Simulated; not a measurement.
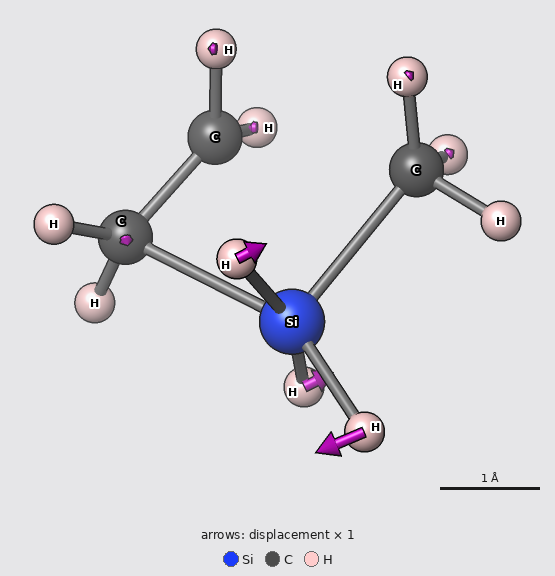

This is a saddle-point search of C3H10Si (coarse preliminary run). The starting structure is drawn; purple arrows show the displacements, at their true length. The two geometries are superimposed by the best rigid fit.

The picture is a ball-and-stick view, seen at a tilt.

The reaction that was planned forms Si1–C6, C2–C7 and breaks Si1–C2 (atoms numbered from 1 in input order).

All numbers below come from an electronic-structure code, RKS PBE0-D4/def2-SVP.

> Which element moves most?

Hydrogen: up to 0.55 Å, against 0.11 Å for carbon.

> What happened in the run?

The search converged after 13 steps with a largest force component of 0.00032 eV/Å and a curvature of −6.64 eV/Å² along the mode that it followed. An H atom moves most after the best rigid fit: 0.55 Å. By element the largest moves are H 0.55 Å, C 0.11 Å, Si 0.01 Å. Among the contacts that change: C–Si 2.083 → 1.998 Å, C–Si 2.043 → 2.117 Å, C–C 1.390 → 1.428 Å, H–Si 1.517 → 1.522 Å. Bond angles that change, for instance: H–Si–C 153.1° → 130.8°, C–Si–H 111.1° → 132.0°, C–Si–H 95.2° → 83.1°.

Timing: the run behind this (14 atoms in its input) took 52 s on 4 threads (processor not recorded). The program was a development build.
